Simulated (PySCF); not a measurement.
# NMR shielding calculation, with input and output: C₄H₄F₂

C₄H₄F₂, computed with GIAO X3LYP/pcSseg-1 NMR shielding, non-relativistic, gas phase (PySCF 2.14.0).

Some settings of this run were made unusual or wrong on purpose. The geometry comes from this level: GFN2-xTB. Figures and captions count atoms from 1; the log counts them from 0 in places.

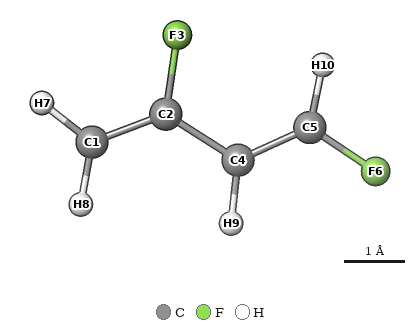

The structure as given in the input (ball-and-stick view, seen on its broad side; atoms are numbered from 1 in the order of the input). Bond lengths as drawn: C–C 1.33 to 1.45 Å, C–F 1.34 to 1.35 Å and C–H 1.07 to 1.08 Å.

## Input
```
{"job": {"kind": "nmr", "xc": "X3LYP", "basis": "pcSseg-1", "pop": true, "grid": 0, "scf": {"max_cycle": 50}}, "charge": 0, "multiplicity": 1}
C     -1.729960     0.065274    -0.733561
C     -0.429322     0.239970    -0.533350
F      0.279549     0.975826    -1.422536
C      0.348843    -0.284516     0.567106
C      1.651903    -0.060854     0.695710
F      2.347477    -0.557019     1.722529
H     -2.222210     0.497419    -1.585180
H     -2.319733    -0.511785    -0.048018
H     -0.182480    -0.877337     1.295155
H      2.264816     0.517678     0.019618
```

The first line tells a small driver script what to run in PySCF; the rest is the geometry in Å.

Launched with:
```bash
OMP_NUM_THREADS=1 python <driver script> task.json out
```

## Log
```
final grid: 9000 points
cycle   1  E = -354.1773349269  dE =  8.181e-01  |g| = 6.572e-01  |ddm| = 2.862e+00
cycle   2  E = -354.0866228126  dE =  9.071e-02  |g| = 9.589e-01  |ddm| = 1.135e+00
cycle   3  E = -354.2518775431  dE = -1.653e-01  |g| = 1.071e-01  |ddm| = 7.276e-01
cycle   4  E = -354.2545324083  dE = -2.655e-03  |g| = 5.010e-02  |ddm| = 1.352e-01
cycle   5  E = -354.2550719908  dE = -5.396e-04  |g| = 1.517e-02  |ddm| = 4.591e-02
cycle   6  E = -354.2551160248  dE = -4.403e-05  |g| = 3.526e-03  |ddm| = 1.380e-02
cycle   7  E = -354.2551184873  dE = -2.462e-06  |g| = 1.500e-03  |ddm| = 3.535e-03
cycle   8  E = -354.2551189862  dE = -4.989e-07  |g| = 2.573e-04  |ddm| = 1.260e-03
cycle   9  E = -354.2551190003  dE = -1.415e-08  |g| = 1.083e-04  |ddm| = 3.126e-04
cycle  10  E = -354.2551190031  dE = -2.738e-09  |g| = 1.587e-05  |ddm| = 8.587e-05
cycle  11  E = -354.2551190031  dE = -3.774e-11  |g| = 9.186e-06  |ddm| = 1.713e-05
converged SCF energy = -354.2551190031

GIAO shielding tensors (ppm)
atom      isotropic    diamagn.    paramagn.     s11        s22        s33       span
  0 C       83.036     256.268    -173.232    -10.848    106.346    153.609    164.457
  1 C        9.701     248.503    -238.802    -95.308     52.966     71.444    166.752
  2 F      286.839     476.868    -190.030    182.791    304.673    373.052    190.261
  3 C       68.100     257.947    -189.847    -25.210     91.639    137.870    163.080
  4 C       16.198     249.848    -233.650    -75.419     47.884     76.129    151.548
  5 F      290.795     469.937    -179.142    190.704    263.951    417.730    227.026
  6 H       26.908      29.423      -2.515     24.299     25.428     30.997      6.698
  7 H       27.264      31.518      -4.254     25.318     25.906     30.569      5.250
  8 H       25.879      32.039      -6.160     24.127     24.139     29.371      5.244
  9 H       24.380      30.050      -5.670     21.553     22.930     28.658      7.105
```

## What the run reported

```tsv
quantity	value
outcome	converged
total energy	−354.255119 hartree
HOMO	−6.81 eV
LUMO	−1.12 eV
dipole moment	0.98 D
isotropic shielding, C	9.7 to 83.0 ppm
isotropic shielding, F	286.8 to 290.8 ppm
isotropic shielding, H	24.4 to 27.3 ppm
hardware	1 CPU thread, shared host
wall time	4.4 s
peak memory	0.55 GiB
```

## Diagnosis

Some settings of this run were drawn to be unusual or wrong; see grid = 0. It converged; results that depend on the unusual settings are not reference values.

Hardware: one thread of Arm Neoverse V1. The machine was shared with other jobs.
